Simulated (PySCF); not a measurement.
# B3LYP/6-31G(d) (spherical functions) run of NOF (nitrosyl fluoride)

What is the energy change on altering one bond length of NOF (nitrosyl fluoride) at B3LYP/6-31G* (spherical functions)? Input form: a Python script.

Program for the calculation: PySCF 2.14.0.

5 further runs of the same task are left out: 5 set aside as unsound or not needed. Runs told in other sessions of the task aren't counted.

### Step 1. The system as given

NOF has 3 atoms, charge 0, and is taken as a singlet. SMILES: `O=NF`. Geometry: relaxed at GFN2-xTB.

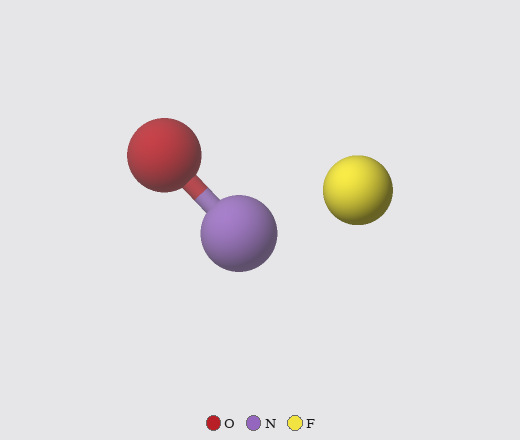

Viewed from a chosen angle; oxygen red, nitrogen purple, fluorine yellow.

### Step 2. The energy at B3LYP/6-31G(d) (spherical functions)

Contents of job.py:

```python
# nitrosyl fluoride
from pyscf import gto, dft

mol = gto.M(
    atom='O 0.881240 0.243070 0.511850; N 0.147270 -0.481640 0.029090; F -1.028520 0.238580 -0.540950',
    max_memory=1860,
    basis='6-31g*',
    verbose=3,
    spin=0,
    charge=0,
)

mf = dft.RKS(mol)
mf.xc = 'b3lyp'
mf.conv_tol = 1e-10
mf.grids.level = 5
mf.kernel()
if not mf.converged:
    mf = mf.newton().run(mf.mo_coeff, mf.mo_occ)

etot = mf.e_tot
print('E = %.10f Eh' % etot)
```

On the command line:

```bash
$ OMP_NUM_THREADS=1 python job.py
```

Standard output:

```text
converged SCF energy = -229.698081469947
E = -229.6980814699 Eh
```

Run time: 3.6 s. Hardware: 1 thread of Arm Neoverse V2, shared host; peak memory 0.25 GiB.

### Step 3. The distorted shape

Contents of input.py:

```python
from pyscf import gto, dft

molecule = gto.Mole()
molecule.atom = [
    ('O', (1.821834, -0.333083, 0.967863)),
    ('N', (1.087864, -1.057793, 0.485103)),
    ('F', (-1.028520, 0.238580, -0.540950)),
]
molecule.verbose = 3
molecule.basis = '6-31g*'
molecule.max_memory = 1860
molecule.build()

mf = dft.RKS(molecule)
mf.xc = 'b3lyp'
mf.conv_tol = 1e-10
mf.grids.level = 5
mf.kernel()
if not mf.converged:
    mf = mf.newton().run(mf.mo_coeff, mf.mo_occ)

energy = mf.e_tot
print('E = %.10f Eh' % energy)
```

On the command line:

```bash
$ OMP_NUM_THREADS=1 python input.py
```

Standard output:

```text
converged SCF energy = -229.594700979882
E = -229.5947009799 Eh
```

Run time: 6.3 s. Hardware: 1 thread of Arm Neoverse V2, shared host; peak memory 0.24 GiB.

### Step 4. Outcome

At B3LYP/6-31G* (spherical functions):

| quantity | value |
| --- | --- |
| first shape: total energy | -229.69808 Eh |
| first shape: dipole moment | 1.10 D |
| first shape: HOMO energy | -9.06 eV |
| first shape: LUMO energy | -3.29 eV |
| first shape: HOMO–LUMO gap | 5.77 eV |
| distorted shape: total energy | -229.59470 Eh |
| distorted shape: dipole moment | 5.36 D |
| distorted shape: HOMO energy | -7.29 eV |
| distorted shape: LUMO energy | -5.37 eV |
| distorted shape: HOMO–LUMO gap | 1.93 eV |
| energy change with the N2–F3 bond stretched from 1.492 to 2.686 Å | 2.813 eV |

**Reading.** One bond (distorted shape) is far stretched, which a spin-restricted single reference describes badly; a broken-symmetry solution may lie lower. With the N2–F3 bond stretched from 1.492 to 2.686 Å the energy rises by 2.81 eV (271 kJ/mol). The first shape isn't relaxed at this level, so the change isn't measured from a minimum. A restricted reference can't describe the breaking bond well at this length. Mulliken charges (first shape) run from -0.30 on F3 to +0.40 on N2. Mulliken charges (distorted shape) run from -0.39 on F3 to +0.34 on N2.
